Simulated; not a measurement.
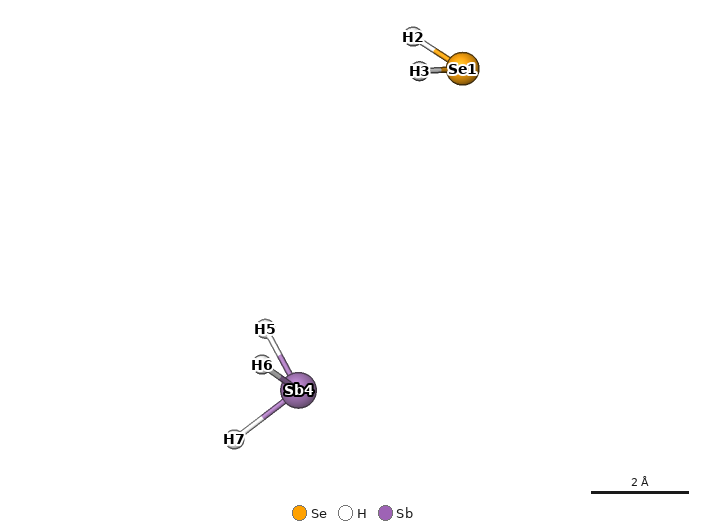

Source: calculation with the program.

Geometry: a pair of rigid molecules at a changed separation.

Which atoms are bonded, and how long are the bonds?

```
  bond  length (Å)
Se1–H2       1.467
Se1–H3       1.467
Sb4–H5       1.707
Sb4–H6       1.707
Sb4–H7       1.715
```

Time and hardware: the PBE-D4/def2-TZVPPD run behind this (7 atoms in its input) needed 1.3 s (wall time) on 4 threads of Arm Neoverse V1. The host was shared, so the time is rough. The program was a development build.
